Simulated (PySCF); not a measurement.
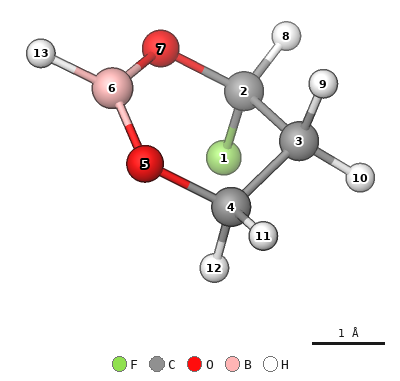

C₃H₆BFO₂, before the relaxation. Style: ball-and-stick. Shown from a free direction.

The start comes from GFN2-xTB. Its atoms were then displaced at random by about 0.01 Å.

Computed with PySCF 2.14.0, density-fitted response routines, PBE0-D3(BJ)/def2-SVP geometry optimisation, gas phase.

```xyz
13

F     1.1894    0.0832   -1.6810
C     1.2057   -0.1791   -0.3328
C    -0.0045   -1.0670    0.0001
C    -1.2231   -0.2333   -0.1746
O    -1.1772    0.9950    0.5003
B     0.0123    1.5746    0.7388
O     1.2203    1.0075    0.3703
H     2.1907   -0.6747   -0.1719
H     0.1146   -1.3790    1.0662
H     0.0002   -1.9374   -0.6356
H    -2.1363   -0.7682    0.2351
H    -1.4135   -0.0322   -1.2298
H     0.0273    2.5938    1.3046
```

Predict the outcome.

The energy falls by 2.93 kcal/mol in 8 geometry steps. The largest move after the best rigid fit is that of H13, 0.052 Å. Largest moves by element: H 0.052 Å, F 0.042 Å, C 0.034 Å, O 0.015 Å, B 0.009 Å. Among the contacts that change: B6–H13 1.166 → 1.203 Å, C4–H11 1.135 → 1.100 Å, C3–C4 1.487 → 1.516 Å, C2–C3 1.537 → 1.514 Å. Bond angles that change, for instance: F1–C2–H8 103.7° → 107.2°, C3–C4–O5 114.1° → 111.2°, O5–C4–H11 105.4° → 107.9°.

Final geometry:

```xyz
13

F     1.1504    0.0984   -1.6846
C     1.2101   -0.1865   -0.3432
C     0.0188   -1.0493    0.0169
C    -1.2492   -0.2410   -0.1773
O    -1.1770    0.9965    0.5032
B     0.0201    1.5764    0.7430
O     1.2084    1.0055    0.3605
H     2.1743   -0.6872   -0.1583
H     0.1195   -1.3761    1.0643
H     0.0082   -1.9479   -0.6172
H    -2.1289   -0.7832    0.1999
H    -1.4068   -0.0465   -1.2511
H     0.0579    2.6239    1.3336
```

After the run, drawn alike:

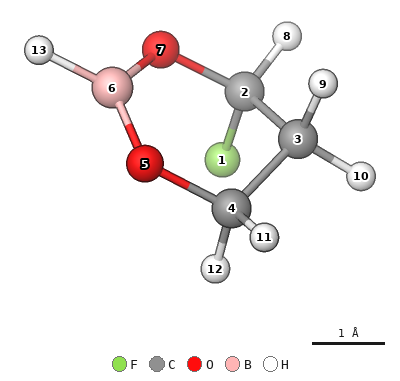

Timing: the PBE0-D3(BJ)/def2-SVP geometry optimisation behind this (13 atoms in its input) needed 56 s (wall time) on one thread of Arm Neoverse V1, with a peak memory of 0.56 GiB. The host was shared, so the time is rough.
